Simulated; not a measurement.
# How bonds meet in 67SiO₂–33BaO (mol %) glass

A 67SiO₂–33BaO (mol %) glass at 3.48 g/cm³. The cell comes from a melt at 4000 K, run with the pair potential of Pedone and co-workers (2006) and cooled to 300 K at 50 K/ps. After that cell and atoms were relaxed with PBE, which took the density from 3.58 to 3.48 g/cm³.

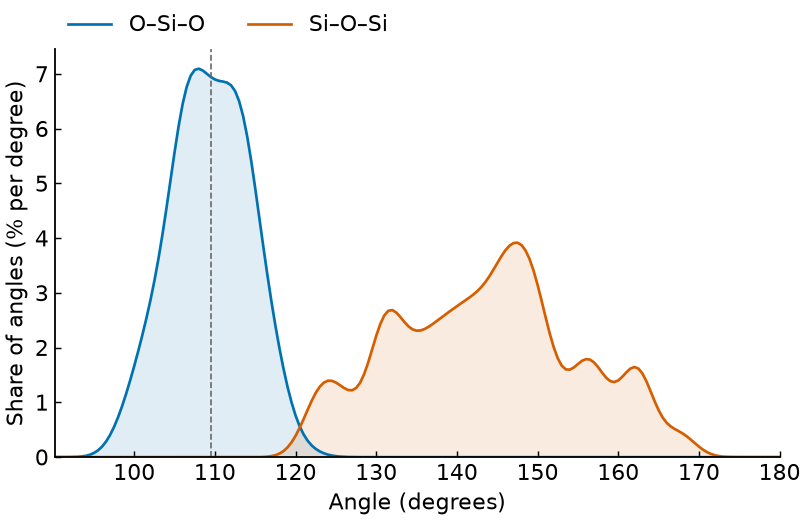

The O–Si–O angles average 109.4° with a standard deviation of 4.6°; every Si atom has four neighbours, and a regular tetrahedron has 109.5° (dashed). The Si–O–Si angles average 143.6° with a standard deviation of 11.3°. The order is thus within the units; the joints between them vary far more. The curves are smoothed by 2°.

Values given without a source come from calculations.

The run (cell relaxation, PBE, Ba16Si33O82, 131 atoms, k-mesh 1×1×1, cutoff 420 eV) took 14 min on 4 threads of AMD EPYC 9R14 (Zen 4), shared host.
